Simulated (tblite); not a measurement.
Run report: C3H9Si (charge +1), geometry relaxation

The run: geometry relaxation of C3H9Si, charge +1, SMILES C[Si+](C)C. Method and program: GFN2-xTB geometry optimisation, gas phase (tblite 0.8.0).

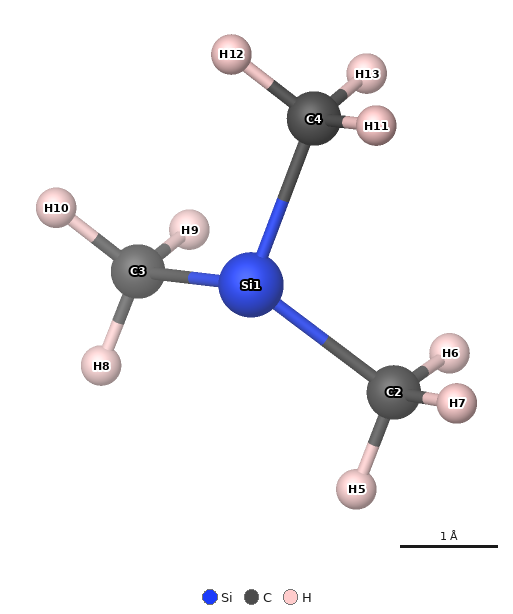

The input geometry (ball-and-stick view, seen at a tilt; atoms are numbered from 1 in the order of the input).

Input:
```
{"job": {"kind": "relax", "xc": "GFN2-xTB", "basis": "xTB"}, "charge": 1, "multiplicity": 1}
Si    -0.815200    -0.005000     0.029400
C     -1.517800    -0.935400    -1.465900
C     -1.358100    -0.823500     1.640900
C     -1.418200     1.801300    -0.035400
H     -1.171100    -1.995100    -1.415800
H     -2.619800    -0.941700    -1.447200
H     -1.165500    -0.485500    -2.397600
H     -1.013200    -1.849200     1.691300
H     -2.465400    -0.826200     1.718000
H     -0.978100    -0.282500     2.514200
H     -1.082000     2.280800    -0.942400
H     -1.030500     2.346700     0.842900
H     -2.527100     1.839600     0.032600
```

The first line tells a small driver script what to run in tblite; the rest is the geometry in Å.

Hardware: 1 CPU thread, shared host.

Launch command:
```bash
OMP_NUM_THREADS=1 python <driver script> task.json out
```

What the program printed:
```
step      E/eV     max force
  0    -333.99391    2.904
  1    -334.15940    2.278
  2    -334.37111    0.860
  3    -334.40769    0.461
  4    -334.43826    0.433
  5    -334.46621    0.472
  6    -334.49762    0.481
  7    -334.52984    0.452
  8    -334.56622    0.408
  9    -334.59890    0.481
 10    -334.62492    0.422
 11    -334.64383    0.347
 12    -334.66012    0.326
 13    -334.68369    0.412
 14    -334.71901    0.596
 15    -334.74925    0.499
 16    -334.76092    0.210
 17    -334.76427    0.086
 18    -334.76518    0.089
 19    -334.76586    0.064
 20    -334.76655    0.035
 21    -334.76670    0.015
 22    -334.76673    0.008
 23    -334.69788    0.861
 24    -334.74827    0.424
 25    -334.76434    0.309
 26    -334.76761    0.213
 27    -334.76935    0.032
 28    -334.76938    0.017
 29    -334.76942    0.011
 30    -334.76944    0.017
 31    -334.76947    0.020
 32    -334.76948    0.013
 33    -334.76949    0.009
```

Trajectory as extended XYZ (Å, eV, eV/Å), 8 of the 34 frames kept, from step=0 to step=33:
```
13
Properties=species:S:1:pos:R:3:forces:R:3 step=0 energy=-333.99391
Si   -0.8152   -0.0050    0.0294   -2.8850   0.3280  -0.0350
C    -1.5178   -0.9354   -1.4659    0.9110  -0.7720   0.0260
C    -1.3581   -0.8235    1.6409    0.2650   0.1470   0.3630
C    -1.4182    1.8013   -0.0354    0.4440  -0.0800   0.7790
H    -1.1711   -1.9951   -1.4158   -0.3520   0.6270  -0.3660
H    -2.6198   -0.9417   -1.4472    0.6280   0.1330   0.0690
H    -1.1655   -0.4855   -2.3976   -0.2190  -0.2730  -0.0310
H    -1.0132   -1.8492    1.6913   -0.0270  -0.2100   0.2220
H    -2.4654   -0.8262    1.7180    0.7480   0.0520  -0.2360
H    -0.9781   -0.2825    2.5142   -0.0810  -0.2190  -0.0240
H    -1.0820    2.2808   -0.9424   -0.0940   0.3760  -0.1150
H    -1.0305    2.3467    0.8429   -0.1790   0.0730  -0.4750
H    -2.5271    1.8396    0.0326    0.8410  -0.1800  -0.1770
13
Properties=species:S:1:pos:R:3:forces:R:3 step=5 energy=-334.46621
Si   -1.0743    0.0013    0.0451    0.2340   0.1580  -0.1220
C    -1.4833   -0.9642   -1.4893    0.0690  -0.3740  -0.0740
C    -1.3341   -0.8409    1.6776   -0.1840   0.0320   0.1900
C    -1.3890    1.8366   -0.0235   -0.1060  -0.0090   0.2670
H    -1.1706   -2.0152   -1.4610   -0.0080   0.2660  -0.1020
H    -2.5690   -0.9467   -1.4648   -0.2490  -0.2140  -0.3390
H    -1.1677   -0.5128   -2.4264    0.0900  -0.0550  -0.0200
H    -1.0049   -1.8737    1.7214    0.1010  -0.0560   0.0860
H    -2.4249   -0.8371    1.7276   -0.0600  -0.2130   0.4000
H    -0.9640   -0.2929    2.5435    0.0620  -0.1100  -0.0200
H    -1.0845    2.3227   -0.9414    0.1280   0.1300  -0.0730
H    -1.0172    2.3927    0.8397    0.0210   0.0090  -0.1810
H    -2.4786    1.8544    0.0165   -0.0980   0.4350  -0.0120
13
Properties=species:S:1:pos:R:3:forces:R:3 step=9 energy=-334.59890
Si   -1.1582    0.0070    0.0447   -0.3330  -0.1040   0.0480
C    -1.4999   -1.0062   -1.5329   -0.1220   0.4200   0.2000
C    -1.3579   -0.8645    1.7273    0.0580   0.0610  -0.3050
C    -1.4084    1.8902   -0.0150    0.0030  -0.1860  -0.2200
H    -1.1412   -2.0334   -1.5191    0.0180   0.0240   0.1440
H    -2.5975   -1.0298   -1.5952    0.2660  -0.1390  -0.1610
H    -1.1323   -0.5483   -2.4578   -0.0340   0.0060   0.2340
H    -0.9689   -1.8896    1.7659   -0.0700   0.2540  -0.1260
H    -2.4419   -0.9183    1.8782    0.1890  -0.0720   0.1700
H    -0.9255   -0.3229    2.5736   -0.0690  -0.0050  -0.1880
H    -1.0503    2.3747   -0.9340   -0.0500  -0.2500   0.1970
H    -0.9823    2.4481    0.8225   -0.0590  -0.1990  -0.0350
H    -2.4977    2.0172    0.0070    0.2040   0.1890   0.0430
13
Properties=species:S:1:pos:R:3:forces:R:3 step=14 energy=-334.71901
Si   -1.3569    0.0029    0.0592    0.1150   0.2360  -0.2140
C    -1.5253   -0.9865   -1.5241    0.0200  -0.5350  -0.2610
C    -1.3782   -0.8620    1.7144   -0.1950  -0.0750   0.4430
C    -1.4305    1.8817   -0.0284   -0.1430   0.2240   0.3210
H    -1.1078   -2.0033   -1.4778    0.0210   0.2880   0.1850
H    -2.5793   -1.1343   -1.7499   -0.1670   0.0570   0.0030
H    -1.0950   -0.5256   -2.4128    0.0840   0.1840   0.1150
H    -0.9394   -1.8532    1.7205    0.1640  -0.1740  -0.2040
H    -2.4077   -1.0013    2.0434   -0.1420   0.0060  -0.0450
H    -0.9000   -0.3111    2.5222    0.1380   0.1890  -0.0710
H    -1.0122    2.3220   -0.9274    0.1100  -0.1360  -0.1930
H    -0.9575    2.3922    0.8157    0.0910  -0.2210  -0.0120
H    -2.4721    2.2027    0.0099   -0.0950  -0.0420  -0.0670
13
Properties=species:S:1:pos:R:3:forces:R:3 step=19 energy=-334.76586
Si   -1.4368    0.0090    0.0562   -0.0450  -0.0270   0.0370
C    -1.5457   -0.9953   -1.5305   -0.0140   0.0320   0.0430
C    -1.3992   -0.8634    1.7248    0.0080   0.0160  -0.0390
C    -1.4529    1.8878   -0.0227    0.0050  -0.0340   0.0080
H    -1.0816   -1.9744   -1.4219    0.0460  -0.0310  -0.0150
H    -2.5832   -1.1712   -1.8125   -0.0290   0.0180  -0.0010
H    -1.0705   -0.4866   -2.3695    0.0130  -0.0130   0.0030
H    -0.9149   -1.8393    1.6634   -0.0030   0.0330   0.0060
H    -2.4071   -1.0330    2.1038   -0.0110  -0.0010  -0.0270
H    -0.8761   -0.2765    2.4807    0.0190  -0.0100  -0.0190
H    -0.9899    2.2629   -0.9365   -0.0140   0.0010   0.0280
H    -0.9325    2.3316    0.8251    0.0530   0.0230   0.0110
H    -2.4716    2.2726    0.0046   -0.0280  -0.0050  -0.0360
13
Properties=species:S:1:pos:R:3:forces:R:3 step=24 energy=-334.74827
Si   -1.4433    0.0078    0.0579   -0.0160   0.0070   0.0480
C    -1.5465   -0.9976   -1.5336   -0.0020   0.0080   0.0190
C    -1.3987   -0.8660    1.7316   -0.0100   0.0010   0.0030
C    -1.4578    1.8931   -0.0192   -0.0060  -0.0080   0.0000
H    -0.9204   -1.8965   -1.4774   -0.1460   0.1710  -0.0730
H    -2.5775   -1.3255   -1.7134    0.2330   0.0350  -0.0100
H    -1.2284   -0.4101   -2.4037   -0.0750  -0.1680   0.1490
H    -1.1285   -1.9290    1.6195   -0.1060   0.3800   0.1420
H    -2.3889   -0.8134    2.2134    0.4060  -0.0670  -0.1010
H    -0.6710   -0.3865    2.4068   -0.2890  -0.2460  -0.1830
H    -0.8091    2.2618   -0.8269   -0.2020  -0.0320   0.2570
H    -1.1189    2.3348    0.9294   -0.1140  -0.0520  -0.3120
H    -2.4756    2.2583   -0.2191    0.3270  -0.0290   0.0620
13
Properties=species:S:1:pos:R:3:forces:R:3 step=28 energy=-334.76938
Si   -1.4446    0.0079    0.0586   -0.0050  -0.0010  -0.0160
C    -1.5461   -0.9940   -1.5275   -0.0010  -0.0070  -0.0090
C    -1.3991   -0.8616    1.7231   -0.0010  -0.0010   0.0000
C    -1.4578    1.8848   -0.0188   -0.0010   0.0070   0.0000
H    -0.9265   -1.8899   -1.4816    0.0020  -0.0010  -0.0040
H    -2.5678   -1.3250   -1.7147    0.0010  -0.0070  -0.0010
H    -1.2315   -0.4176   -2.3980    0.0000   0.0010   0.0020
H    -1.1329   -1.9145    1.6275   -0.0010  -0.0050   0.0090
H    -2.3724   -0.8172    2.2117    0.0020  -0.0040   0.0130
H    -0.6826   -0.3978    2.4013    0.0020  -0.0060   0.0050
H    -0.8173    2.2620   -0.8162    0.0030   0.0040   0.0020
H    -1.1237    2.3348    0.9164   -0.0020   0.0100   0.0010
H    -2.4623    2.2591   -0.2167    0.0010   0.0110  -0.0010
13
Properties=species:S:1:pos:R:3:forces:R:3 step=33 energy=-334.76949
Si   -1.4460    0.0079    0.0575   -0.0030   0.0000   0.0030
C    -1.5464   -0.9954   -1.5289    0.0000   0.0040   0.0070
C    -1.3993   -0.8620    1.7230    0.0000  -0.0010   0.0020
C    -1.4581    1.8861   -0.0187   -0.0010  -0.0030   0.0000
H    -0.9257   -1.8907   -1.4830    0.0000   0.0050  -0.0020
H    -2.5678   -1.3274   -1.7158    0.0050  -0.0030  -0.0040
H    -1.2317   -0.4174   -2.3984   -0.0040  -0.0050   0.0010
H    -1.1334   -1.9152    1.6296   -0.0010  -0.0040  -0.0050
H    -2.3712   -0.8180    2.2146   -0.0040   0.0020   0.0020
H    -0.6824   -0.3995    2.4016    0.0070   0.0040  -0.0030
H    -0.8164    2.2631   -0.8154    0.0020  -0.0010   0.0010
H    -1.1245    2.3371    0.9163   -0.0010  -0.0020   0.0010
H    -2.4617    2.2624   -0.2173    0.0010   0.0030  -0.0040
```

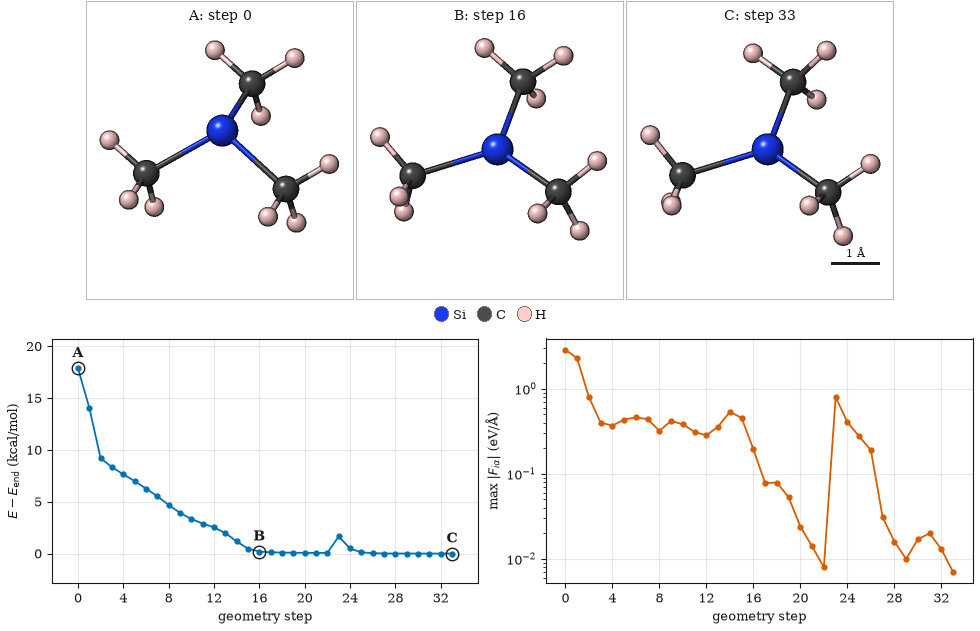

Frames of the relaxation (ball-and-stick view, seen at a tilt) above the curves, on which the letters mark them (steps are counted from 0).

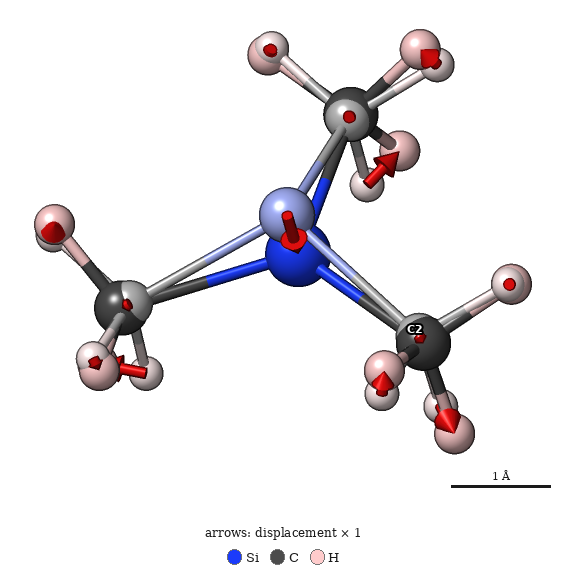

Start (faint) and end (solid) with the displacements as red arrows, at true length (ball-and-stick view, seen at a tilt). The two geometries are laid on each other by the best rigid fit. After 33 geometry steps the energy has fallen by 17.9 kcal/mol. The largest force component goes from 2.9 to 0.007 eV/Å. The atom that moves furthest after the best rigid fit is Si1 (0.63 Å). By element the largest moves are Si 0.63 Å, H 0.51 Å, C 0.10 Å. Distances before and after: C2–H5 1.116 → 1.090 Å, Si1–C4 1.905 → 1.880 Å, C3–H9 1.110 → 1.090 Å, Si1–C2 1.896 → 1.880 Å. Among the angles that change: C2–Si1–C4 108.7° → 119.9°, C3–Si1–C4 110.4° → 119.9°, C2–Si1–C3 110.7° → 120.1°. (Atoms are counted from 1 in the order of the input.)

Summary:

- outcome: converged
- total energy: −334.7695 eV
- peak memory: 0.37 GiB

Cost: the GFN2-xTB geometry optimisation behind this (13 atoms in its input) needed 0.15 s on one thread of Intel Xeon Platinum 8259CL. The machine was shared, so the time is rough.
